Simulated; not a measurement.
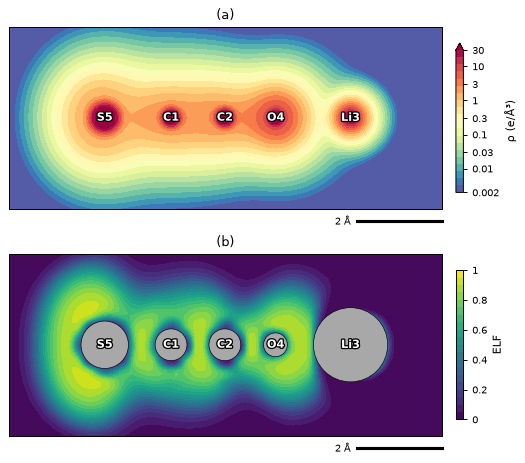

Figure. C2LiOS (SMILES [Li][O][C+]=C=S) (charge +1, triplet). (a) total electron density; (b) ELF on a plane that holds the molecular axis. Grey discs cover the atomic cores in the ELF map.

Geometry: PBE0-D3(BJ)/def2-SVP.

Level of theory: isolated molecule in a Gaussian basis; Kohn-Sham density functional theory, functional PBE0.

Input

```
crystal:
  periodic: [false, false, false]
  atoms:
    - {symbol: C, position_ang: [0.000000, 0.000000, -1.286097]}
    - {symbol: C, position_ang: [0.000000, 0.000000, -0.011305]}
    - {symbol: Li, position_ang: [0.000000, 0.000000, 2.967354]}
    - {symbol: O, position_ang: [0.000000, 0.000000, 1.187558]}
    - {symbol: S, position_ang: [0.000000, 0.000000, -2.857510]}
basis:
  gaussian: {orbitals: def2-TZVPD}
magnetization: {spin_polarized: true, initial_magnetization: 2}
output: {forces: true, orbitals: {seedname: orbitals}}
total_charge: 1
hamiltonian: {xc: pbe0}
```

Run with:

```sh
dft run input.yaml --threads 1 --pin off --max-ram 2610MiB --events-out events.jsonl --progress --plain --runs-dir runs
```

> Describe what can be read from this map.

The section cuts through C, Li, O and S sites.
C–O (1.20 Å): ρ at the midpoint is about 3.4 e/Å³; the ELF peaks at about 0.85 between the atoms (a multiple bond).
C–C (1.27 Å): ρ at the midpoint is about 2.5 e/Å³; the ELF peaks at about 0.90 between the atoms; a short, multiple covalent bond.
C–S (1.57 Å): ρ is about 1.8 e/Å³ halfway; the ELF peaks at about 0.90 between the atoms (a covalent bond).
Li–O (1.78 Å): ρ is about 0.48 e/Å³ halfway; the ELF peaks at about 0.85 in the valence shell of O, 0.7 Å from its nucleus, and falls to about 0.05 next to Li (a largely ionic contact).
The ELF also peaks beside S5, away from the bonds: non-bonding electrons, paired or unpaired.

Timing: the run behind this (5 atoms in its input) took 13 s of wall time on one thread of Arm Neoverse V1. The host was shared with other jobs. The program was a development build.
